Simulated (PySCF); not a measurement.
**C₇H₁₃FO (SMILES C/C(=C\F)OC(C)(C)C): density, localisation and related maps**

| atom | x (Å) | y (Å) | z (Å) |
| --- | --- | --- | --- |
| C | 2.8399 | -0.2239 | -0.2844 |
| C | 1.4962 | 0.2370 | 0.2059 |
| C | 1.3801 | 1.1717 | 1.1446 |
| F | 2.4956 | 1.7333 | 1.6846 |
| O | 0.5107 | -0.4294 | -0.4407 |
| C | -0.8946 | -0.2453 | -0.2281 |
| C | -1.5223 | -1.2397 | -1.2140 |
| C | -1.3093 | -0.6265 | 1.1960 |
| C | -1.3458 | 1.1716 | -0.5945 |
| H | 2.9419 | -1.2933 | -0.1122 |
| H | 3.6365 | 0.3052 | 0.2272 |
| H | 2.9146 | -0.0492 | -1.3556 |
| H | 0.4938 | 1.5911 | 1.5840 |
| H | -1.2141 | -0.9991 | -2.2276 |
| H | -1.1885 | -2.2480 | -0.9849 |
| H | -2.6057 | -1.2015 | -1.1536 |
| H | -0.9560 | 0.0887 | 1.9310 |
| H | -2.3930 | -0.6738 | 1.2566 |
| H | -0.9028 | -1.6036 | 1.4462 |
| H | -2.4315 | 1.2109 | -0.6159 |
| H | -0.9667 | 1.4320 | -1.5800 |
| H | -0.9894 | 1.9112 | 0.1146 |

Geometry: GFN2-xTB.

Method: PBE0/pcSseg-1, SCF density, gas phase, non-relativistic (PySCF).

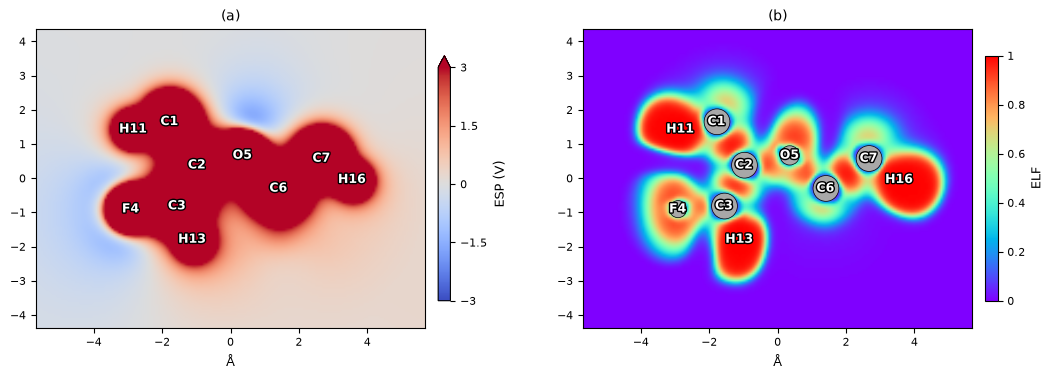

Figure 1. (a) molecular electrostatic potential; (b) electron localisation function on the plane of atoms C2, C3 and F4. Grey discs cover the atomic cores in the ELF map.

Q: What does the map show?

A:
- The plane passes through C, F, O and H nuclei.
- C–C (1.33 Å): the ELF peaks at about 0.90 between the atoms: a short, multiple covalent bond.
- C–O (1.35 Å): the ELF peaks at about 0.90 between the atoms, as expected for a shared but strongly polarised pair.
- C–F (1.36 Å): the ELF peaks at about 0.85 between the atoms: a shared but strongly polarised pair.
- C–H (1.07 Å): the ELF climbs to about 1 towards the hydrogen, as it does in any bond to H: a covalent bond by its length.
- C–O (1.43 Å): the ELF peaks at about 0.90 between the atoms (a polar covalent bond).
- The ELF also peaks beside F4 and O5, away from the bonds: lone-pair regions.
- In this plane, outside the dense part of the molecule, the potential is most negative (−1.6 V) near O5.

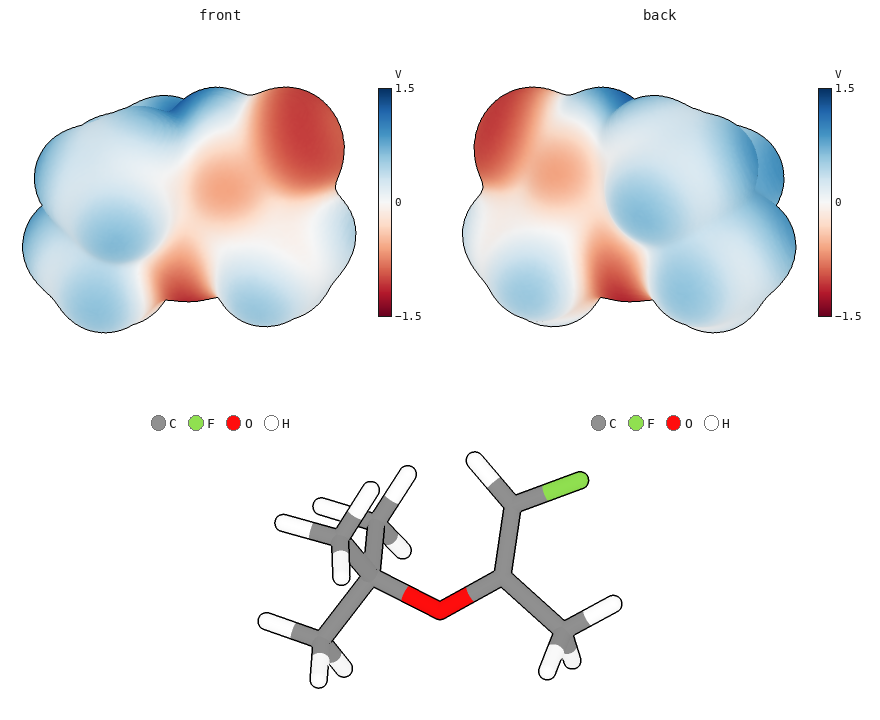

Figure 2. The molecular electrostatic potential painted on the density surface at 0.002 e/bohr³, seen from the front and from behind; red is negative and blue positive. The bare structure is drawn below in the same view.

Q: Where is the surface potential most negative and most positive?

A: The most negative region (about −1.1 V) lies over O5, the most positive (about +1.2 V) over H13. O5 is a likely acceptor of a hydrogen bond.

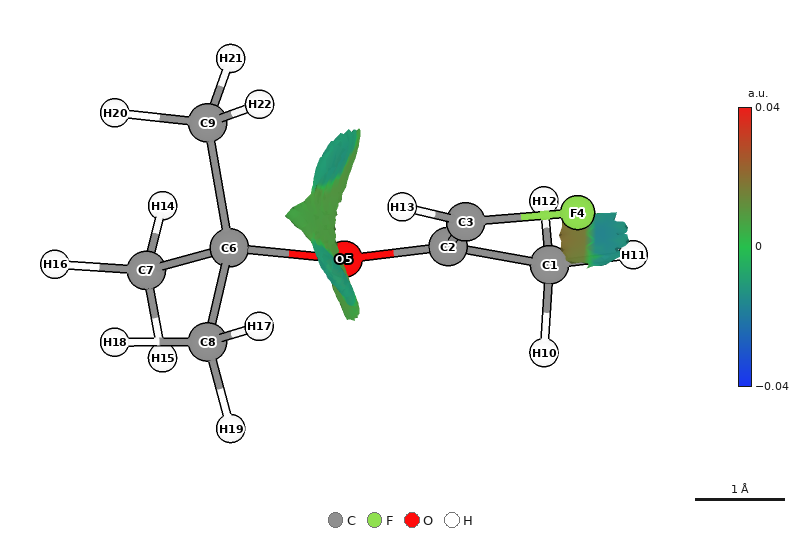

Figure 3. Non-covalent interaction (NCI) plot: the surface where the reduced density gradient is 0.5, for densities under 0.05 a.u., coloured by sign(λ₂)ρ; seen from one side.

Q: What holds or crowds the atoms apart from the covalent bonds?

A: Between H13 and C3 on one side and H22 on the other: a weak contact, attractive (blue-green) on one side and crowded (olive to red) on the other; between H11 and C1 on one side and F4 and C3 on the other: a weak contact, attractive (blue-green) on one side and crowded (olive to red) on the other.

The PBE0/pcSseg-1 NMR shielding run behind this (22 atoms in its input) took 2.8 min of wall time on one thread of Intel Xeon at 2.5 GHz, with a peak memory of 0.85 GiB. The host was shared, so the time is rough.
